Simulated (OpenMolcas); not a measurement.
## Run report: SiH₄S (charge +1), single-point calculation (part 1 of 2)

SiH₄S (Si(SH)H3), charge +1, multiplicity 2, computed with HF/STO-3G, ROHF (OpenMolcas 26.06).

The geometry is that of the parent species in another charge or spin state. The geometry comes from this level: GFN2-xTB.

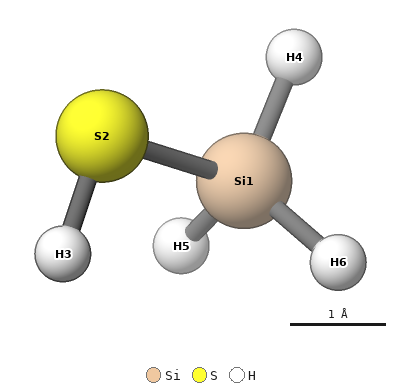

Figure 1. The input geometry (ball-and-stick view, seen at a tilt; atoms are numbered from 1 in the order of the input). Bond lengths as drawn: H–S 1.33 Å, H–Si 1.45 to 1.46 Å and S–Si 2.15 Å.

Results in brief

```csv
quantity,value
outcome,converged
total energy,−680.903364 hartree
basis functions,22
hardware,"1 thread of Arm Neoverse V1, 24 GiB of memory available, shared host"
wall time,2.4 s
peak memory,0.37 GiB
```

The input
```
* H4SSi Hartree-Fock

&GATEWAY
 BasLib
 $CurrDir
 Coord
 geom.xyz
 Basis
 STO-3G
 Group
 NoSym

&SEWARD

&SCF
 UHF
 Charge
 1
 Spin
 2
 Scramble
 0.25
 PrOrbitals
 1 1

&RASSCF
 FileOrb
 $Project.UnaOrb
 Spin
 2
 Nactel
 1 0 0
 Inactive
 16
 Ras2
 1
 OutOrbitals
 Canonical
 OrbListing
 Nothing
```

File geom.xyz
```
6

Si     0.201210    -0.014540    -0.544580
S      0.253720     0.019820     1.601470
H     -1.056810     0.059910     1.795240
H      1.606010    -0.020690    -0.909950
H     -0.503230     1.180600    -0.990160
H     -0.500900    -1.225100    -0.952020
```

Run as:
```bash
export MOLCAS_MEM=1860
pymolcas step1.inp > step1.log
```

The program's output
```
--- Start Module: gateway ---

                                              &GATEWAY

                       available to each process: 1.9 GB of memory, 1 thread

 Basis Set     1 Label: SI.STO-3G
 Basis set is read from library:.
 basistype.tbl is not found

 Basis Set     2 Label: S.STO-3G
 Basis set is read from library:.
 basistype.tbl is not found

 Basis Set     3 Label: H.STO-3G
 Basis set is read from library:.
 basistype.tbl is not found

++    Symmetry information:
      ---------------------

                    Character Table for C1

                             E
                    a        1  x, y, xy, Rz, z, xz, Ry, yz, Rx, I
--

++    Basis set information:
      ----------------------

      Basis set label: SI.STO-3G.........

      Electronic valence basis set:
      ------------------
      Associated Effective Charge  14.000000 au
      Associated Actual Charge     14.000000 au
      Nuclear Model: Point charge

      Shell  nPrim  nBasis  Cartesian Spherical Contaminant
         s       9       3        X
         p       6       2        X

      Basis set label: S.STO-3G.........

      Electronic valence basis set:
      ------------------
      Associated Effective Charge  16.000000 au
      Associated Actual Charge     16.000000 au
      Nuclear Model: Point charge

      Shell  nPrim  nBasis  Cartesian Spherical Contaminant
         s       9       3        X
         p       6       2        X

      Basis set label: H.STO-3G.........

      Electronic valence basis set:
      ------------------
      Associated Effective Charge   1.000000 au
      Associated Actual Charge      1.000000 au
      Nuclear Model: Point charge

      Shell  nPrim  nBasis  Cartesian Spherical Contaminant
         s       3       1        X
--

++    Molecular structure info:
      -------------------------

                    ************************************************
                    **** Cartesian Coordinates / bohr, angstrom ****
                    ************************************************

     Center  Label                x              y              z                     x              y              z
        1      SI1              0.380232      -0.027477      -1.029107              0.201210      -0.014540      -0.544580
        2      S2               0.479461       0.037454       3.026340              0.253720       0.019820       1.601470
        3      H3              -1.997081       0.113213       3.392512             -1.056810       0.059910       1.795240
        4      H4               3.034919      -0.039098      -1.719556              1.606010      -0.020690      -0.909950
        5      H5              -0.950967       2.231011      -1.871131             -0.503230       1.180600      -0.990160
        6      H6              -0.946564      -2.315103      -1.799057             -0.500900      -1.225100      -0.952020

                    ***************************************
                    *    InterNuclear Distances / bohr    *
                    ***************************************

               1 SI1           2 S2            3 H3            4 H4            5 H5            6 H6
    1 SI1      0.000000
    2 S2       4.057180        0.000000
    3 H3       5.022164        2.504613        0.000000
    4 H4       2.743031        5.390710        7.174780        0.000000
    5 H5       2.753518        5.553651        5.769347        4.589516        0.000000
    6 H6       2.754350        5.554505        5.826894        4.586799        4.546688        0.000000

                    *******************************************
                    *    InterNuclear Distances / angstrom    *
                    *******************************************

               1 SI1           2 S2            3 H3            4 H4            5 H5            6 H6
    1 SI1      0.000000
    2 S2       2.146967        0.000000
    3 H3       2.657614        1.325384        0.000000
    4 H4       1.451550        2.852641        3.796730        0.000000
    5 H5       1.457099        2.938865        3.053007        2.428667        0.000000
    6 H6       1.457539        2.939318        3.083460        2.427230        2.406003        0.000000

                    **************************************
                    *    Valence Bond Angles / degree    *
                    **************************************
                          Atom centers                 Phi
                      4 H4       1 SI1      5 H5       113.23
                      4 H4       1 SI1      6 H6       113.10
                      5 H5       1 SI1      6 H6       111.28
--

            Nuclear Potential Energy             89.52750408 au

--- Stop Module: gateway /rc=_RC_ALL_IS_WELL_ ---

--- Start Module: seward ---

                                              &SEWARD

                       available to each process: 1.9 GB of memory, 1 thread

               SEWARD will generate:
                  Multipole Moment integrals up to order  2
                  Kinetic Energy integrals
                  Nuclear Attraction integrals (point charge)
                  One-Electron Hamiltonian integrals
                  Velocity integrals
                  Orbital angular momentum around (  0.3923   0.0065   1.0309 )
                  Velocity quadrupole around (  0.3923   0.0065   1.0309 )
                  Two-Electron Repulsion integrals

                   Integrals are discarded if absolute value <: 1.00E-14
                   Integral cutoff threshold is set to       <: 1.00E-16

            Nuclear Potential Energy             89.52750408 au

      Basis set specifications :
      Symmetry species         a
      Basis functions           22

--- Stop Module: seward /rc=_RC_ALL_IS_WELL_ ---

--- Start Module: scf ---

                                                &SCF

                       available to each process: 1.9 GB of memory, 1 thread

++    Input section:
      --------------

      Header of the integral files:

      Cartesian coordinates in angstrom:
      -----------------------------------------------------
      No.  Label        X            Y            Z
      -----------------------------------------------------
       1   SI1        0.20121000  -0.01454000  -0.54458000
       2   S2         0.25372000   0.01982000   1.60147000
       3   H3        -1.05681000   0.05991000   1.79524000
       4   H4         1.60601000  -0.02069000  -0.90995000
       5   H5        -0.50323000   1.18060000  -0.99016000
       6   H6        -0.50090000  -1.22510000  -0.95202000
      -----------------------------------------------------
      Nuclear repulsion energy =   89.52750408
--

++    Orbital specifications:
      -----------------------

      Symmetry species               1
                                     a
      Frozen orbitals                0
      Start temperature = 0.500
      End temperature   = 0.010
      Temperature Factor= 0.460
      Deleted orbitals               0
      Total number of orbitals      22
      Number of basis functions     22
--

      Molecular charge                           1.000

++    Optimization specifications:
      ----------------------------

      SCF Algorithm: Conventional USCF
      D(i)-D(i-1) density differences are used
      Number of density matrices in core                 5
      Maximum number of NDDO SCF iterations            400
      Maximum number of HF SCF iterations              400
      Threshold for SCF energy change             1.00E-09
      Threshold for density matrix                1.00E-04
      Threshold for Fock matrix                   1.50E-04
      Threshold for linear dependence             1.00E-09
      Threshold at which DIIS is turned on        1.50E-01
      Maximum depth in the DIIS procedure                5
      Maximum depth in the BFGS Hessian update          30
      Threshold at which QNR/C2DIIS is turned on  7.50E-02
      Threshold for Norm(delta) (QNR/C2DIIS)      1.00E-03
      All orbitals punched on: UHFORB
--

      Input vectors read from INPORB
      Orbital file label: *Guess orbitals
      Start orbitals are scrambled in order to introduce symmetry breaking

++ Convergence information
                               UHF SCF        iterations: Energy and convergence statistics

Iter     Tot. SCF        One-elec.       Two-elec.     Energy      Max Dij or  Max Fij      DNorm      TNorm      AccCon     Time
         Energy          Energy          Energy        Change      Delta Norm                                                in Sec.
   1  -676.995215544 -1112.011467230   345.488747604   0.00E+00    1.62E-01*   1.34E+01*    9.48E+00   9.97E+01   None         0.
   2  -678.420146976 -1114.018210506   346.070559449  -1.42E+00*   4.00E-01*   4.93E-01*    5.04E+00   9.99E+01   EDIIS        0.
   3  -680.345575642 -1115.017734057   345.144654334  -1.93E+00*   1.78E-01*   1.08E-01*    4.93E+00   9.97E+01   EDIIS        0.
   4  -680.768388595 -1115.248004415   344.952111739  -4.23E-01*   1.74E-01*   5.74E-02*    1.56E+00   9.97E+01   EDIIS        0.
   5  -680.894054174 -1114.458374281   344.036816025  -1.26E-01*   9.79E-02*   4.88E-02*    6.94E-01   9.96E+01   EDIIS        0.
   6  -680.902354186 -1114.668047679   344.238189412  -8.30E-03*   4.69E-02*   1.45E-02*    3.24E-01   9.96E+01   EDIIS        0.

       Fermi aufbau procedure completed!
      nOcc(alpha)=   17
      nOcc(beta) =   16

   7  -680.903807945 -1114.687163260   344.255851233  -1.45E-03*   1.75E-02*   2.00E-02*    1.21E-01   9.96E+01   c2DIIS       0.
   8  -680.904598188 -1114.691620025   344.259517756  -7.90E-04*   1.85E-02*   3.46E-03*    4.60E-02   9.96E+01   QNRc2DIIS    0.
   9  -680.904679913 -1114.689572594   344.257388600  -8.17E-05*   6.16E-02*   2.85E-03*    3.04E-02   9.96E+01   QNRc2DIIS    0.
  10  -680.904805290 -1114.686364772   344.254055401  -1.25E-04*   1.06E-02*   8.90E-04*    1.00E-01   9.96E+01   QNRc2DIIS    0.
  11  -680.904816073 -1114.687322298   344.255002144  -1.08E-05*   1.57E-02*   6.11E-04*    1.71E-02   9.96E+01   QNRc2DIIS    0.
  12  -680.904826037 -1114.688133633   344.255803515  -9.96E-06*   2.85E-03*   1.99E-04*    2.43E-02   9.96E+01   QNRc2DIIS    0.
  13  -680.904826507 -1114.688204055   344.255873467  -4.70E-07*   1.79E-04    2.27E-05     4.43E-03   9.96E+01   QNRc2DIIS    0.
  14  -680.904826514 -1114.688174911   344.255844317  -6.97E-09*   8.31E-05    5.77E-06     3.31E-04   9.96E+01   QNRc2DIIS    0.
  15  -680.904826515 -1114.688210578   344.255879982  -1.07E-09*   5.14E-05    2.91E-06     1.52E-04   9.96E+01   QNRc2DIIS    0.
  16  -680.904826515 -1114.688204337   344.255873741  -2.78E-10    1.09E-05    9.43E-07     8.87E-05   9.96E+01   QNRc2DIIS    0.

       Convergence after  16 Iterations
--

 *****************************************************************************************************************************
 *                                             SCF/KS-DFT Program, Final results                                             *
 *                                                       Final Results                                                       *
 *****************************************************************************************************************************

::    Total SCF energy                               -680.9048265150
      One-electron energy                           -1114.6882043368
      Two-electron energy                             344.2558737407
      Nuclear repulsion energy                         89.5275040811
      Kinetic energy (interpolated)                   670.9234805646
      Virial theorem                                    1.0148770258
      Total spin, S(S+1)                                0.7564469606
      Total spin, S                                     0.5032183016
      Max non-diagonal density matrix element           0.0000064823
      Max non-diagonal Fock matrix element              0.0000007507

      All orbitals with orbital energies smaller than  E(LUMO)+0.5 are printed

++    Molecular orbitals:
      -------------------

      Title: UHF orbitals (alpha)

      Molecular orbitals for symmetry species 1: a

          Orbital            1         2         3         4         5         6         7         8         9        10
          Energy          -91.2109  -68.2606   -9.0978   -6.7453   -6.7254   -6.7222   -6.2428   -4.2680   -4.2669   -4.2667
          Occ. No.          1.0000    1.0000    1.0000    1.0000    1.0000    1.0000    1.0000    1.0000    1.0000    1.0000
```
